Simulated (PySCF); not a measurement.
Frequency calculation, with input and output: GeH$_{2}$

System: GeH$_{2}$.
Method: RKS PBE0-D4/def2-TZVP, density fitting (PySCF 2.14.0).

The geometry comes from this level: PBE0-D4/def2-TZVP.

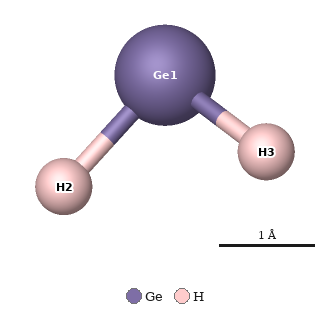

Figure 1. The structure (ball-and-stick view, seen at a tilt; atoms are numbered from 1 in the order of the input). Sticks mark near contacts. Bond lengths as drawn: Ge–H 1.59 Å.

The input:
```python
import json, numpy as np
from pyscf import gto, scf, dft, mp, cc
EV, BOHR = 27.211386245988, 0.529177210903
mol = gto.M(atom="""
Ge -0.968396 -0.421644 -0.644262
H -0.946604 1.166444 -0.500592
H -0.809780 -0.585053 0.933933
""", basis="def2-tzvp", charge=0, spin=0, max_memory=7225, verbose=0)
def mean_field(mol, dm=None):
    mf = dft.RKS(mol, xc="pbe0").density_fit()
    mf.conv_tol = 1e-9; mf.grids.level = 4
    mf.kernel(dm0=dm)
    if not mf.converged: mf = mf.newton().run(mf.mo_coeff, mf.mo_occ)
    assert mf.converged
    return mf
def d4(mol):
    from pyscf.dispersion.dftd4 import DFTD4Dispersion
    real = gto.M(atom=[(mol.atom_pure_symbol(i), mol.atom_coord(i)) for i in range(3)], unit='B', charge=mol.charge, spin=None, basis='def2-svp', verbose=0)
    r = DFTD4Dispersion(real, xc="pbe0", atm=True).get_dispersion(grad=True); return r["energy"], r["gradient"]
def energy_and_gradient(mol, dm=None):
    mf = mean_field(mol, dm); e, g = d4(mol)
    return mf, (mf.e_tot + e) * EV, (mf.nuc_grad_method().kernel()[:3] + g) * EV / BOHR
out = {}
from pyscf.hessian import thermo
mf = mean_field(mol); n = mol.natm; h = mf.Hessian().kernel(); x0 = mol.atom_coords()
for i in range(n):
    for a in range(3):
        g = []
        for s in (1, -1):
            x = x0.copy(); x[i, a] += s * 0.005; g.append(d4(mol.set_geom_(x, unit='B', inplace=False))[1])
        h[i, :, a, :] += (g[0] - g[1]) / 0.01
for i in range(n): h[i, i] -= h[i].sum(0)  # translational sum rule: the analytic Hessian lacks the grid's response
w = thermo.harmonic_analysis(mol, h, imaginary_freq=False)['freq_wavenumber']; r = w[w > 0] * 1.239842e-4; T = [298.15, 498.15, 698.15, 898.15]
print("Vibrations: " + " ".join(f"{a:.2f}" for a in w) + f" cm⁻¹, zero-point energy {r.sum() / 2:.6f} eV")
A = [r.sum() / 2 + 8.617333e-5 * t * np.log(1 - np.exp(-r / 8.617333e-5 / t)).sum() for t in T]
out.update(energy=(mf.e_tot + d4(mol)[0]) * EV, converged=True, hessian=(h.transpose(0, 2, 1, 3).reshape(3 * n, -1) * EV / BOHR**2).round(5).tolist(), temperatures=T, free_energy=A)
out['s2'] = mf.spin_square()[0]; out['nelec'] = mol.nelec
print(f"Total energy {out['energy']:.6f} eV, <S^2> {out['s2']:.4f}")
json.dump(out, open("out.json", "w"), default=float)
```

Launch command:
```bash
OMP_NUM_THREADS=4 python run.py
```

The program's output:
```
Vibrations: 934.39 1924.85 1934.35 cm⁻¹, zero-point energy 0.297164 eV
Total energy -56541.894640 eV, <S^2> 0.0000
```

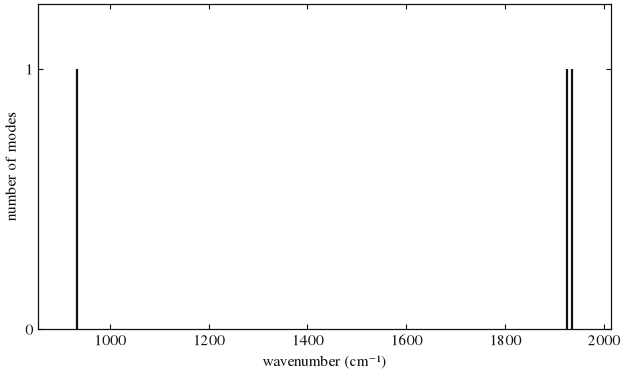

Figure 2. Harmonic vibrational wavenumbers from the force constants; neighbouring modes closer than 5 cm⁻¹ are counted in one stick. 3 modes from 934 to 1934 cm⁻¹, none imaginary.

Key numbers:

```json
{"quantity": "outcome", "value": "converged"}
{"quantity": "total energy", "value": "−56541.8946 eV"}
{"quantity": "hardware", "value": "4 threads of Oxide Virtual Turin-like, 27 GiB of memory available, shared host"}
{"quantity": "wall time", "value": "6.8 s (CPU time 21 s)"}
{"quantity": "peak memory", "value": "0.8 GiB"}
```
